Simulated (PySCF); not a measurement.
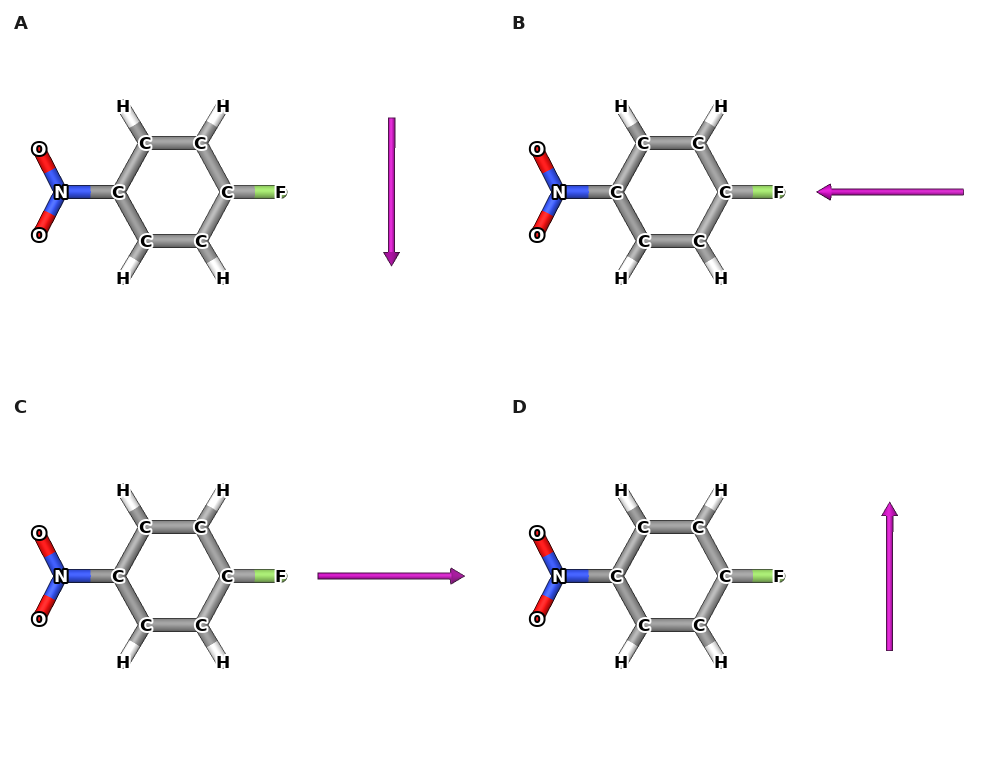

The same molecule four times, each with an arrow. The geometry was computed by an optimisation with GFN2-xTB. No frequency run is at hand to confirm it as a minimum. Properties computed with B3LYP/pcJ-1, gas phase (PySCF 2.14.0).

### Which arrow points along the dipole moment, from the negative to the positive end?

C. The dipole moment is 3.19 D.

Timing: the B3LYP/pcJ-1 indirect spin-spin coupling run behind this (14 atoms in its input) took 68 s on one thread (processor not recorded).
